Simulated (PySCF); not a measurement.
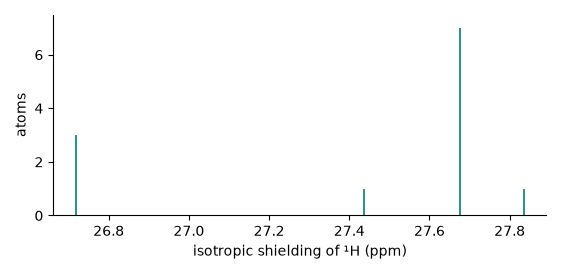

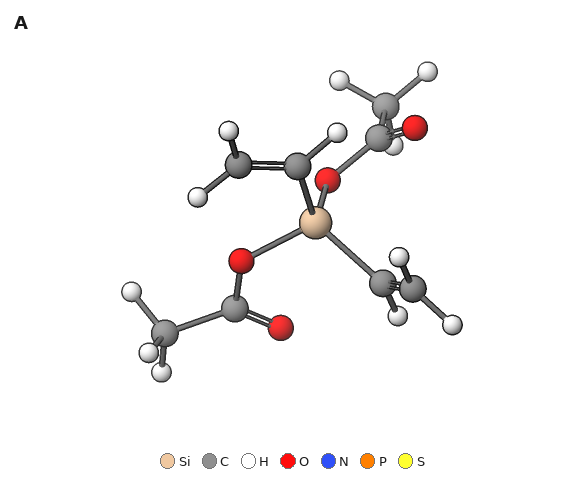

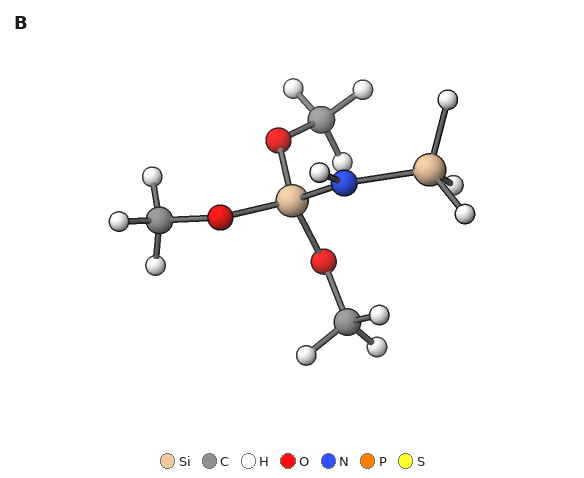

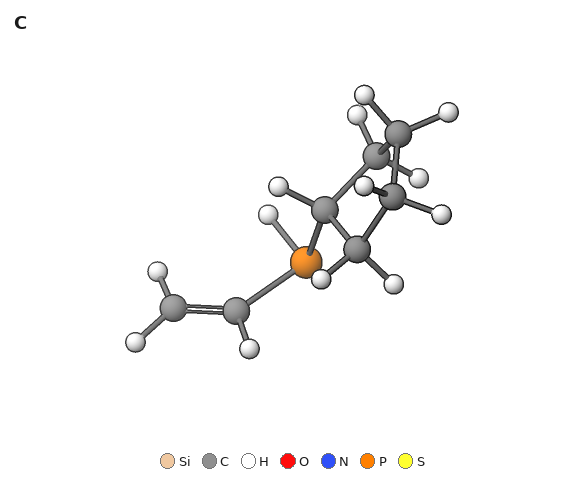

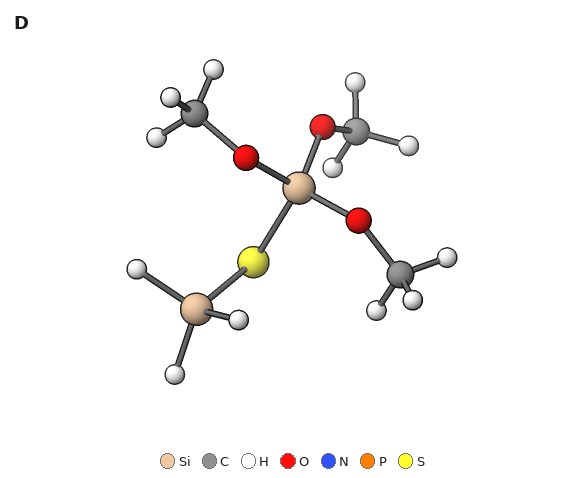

The sticks are computed shieldings of one of the molecules, for one fixed geometry (PBE0-D3(BJ)/def2-SVP) with near-equal lines merged to their mean. Low shielding means a high chemical shift. Method: GIAO PBE0/pcSseg-1 NMR shielding, non-relativistic, gas phase (PySCF 2.14.0).

Which molecule gives this pattern?

D, `CO[Si](OC)(OC)S[SiH3]`. Its 12 H atoms give lines at 26.72 (3 atoms), 27.44, 27.68 (7 atoms), 27.84 ppm.

Time and hardware: 4 timed runs behind this (PBE0/pcSseg-1 NMR shielding; inputs of 21 to 25 atoms) needed 26 to 90 s of wall time each, on 1 to 2 threads of Intel Xeon 6975P-C or Intel Xeon Platinum 8259CL. The hosts were shared, so the times are rough.
